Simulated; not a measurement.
# States layer by layer in Ca/Au(100)

The density of states of Ca/Au(100), projected onto the atoms of each layer (PBE, 5 × 5 k-points in the plane). Symbols along the top name the layers, the dashed line is the Fermi level. The brightest or darkest 1 % of values share one colour.

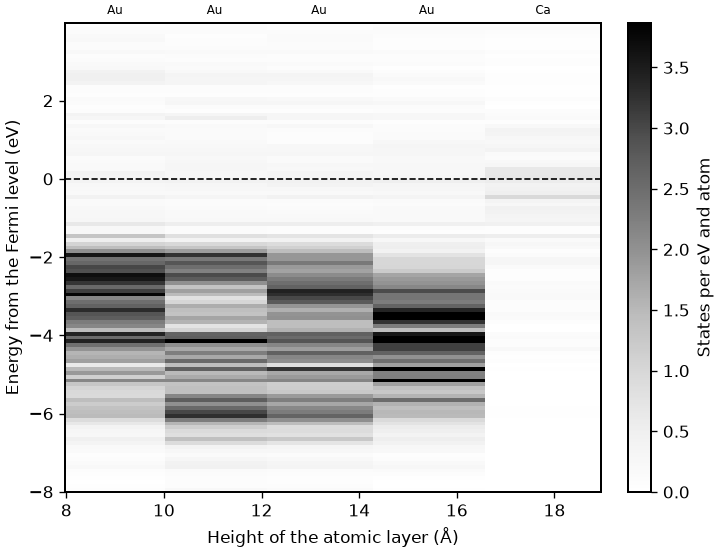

Within 1 eV of the Fermi level the Ca layer at 17.8 Å has the most states, 0.42 per eV and atom, and the Au layers at 9.0, 11.0 and 13.2 Å the fewest, 0.25. There is one Ca atom to 16.6 Å² of surface. Ca sits on the upper face alone, at bridge sites; whether it would rather sit elsewhere isn't told here. The lower face is bare. Spin–orbit coupling is left out.

Unless a measurement is named, the values are calculated.

Measured cost: 6.7 min on 4 threads of Intel Xeon Platinum 8259CL at 2.50GHz (Skylake/Cascade Lake), shared host (relaxation of atoms and DOS, PBE, CaAu8, 18 atoms, k-mesh 5×5×1, cutoff 420 eV).
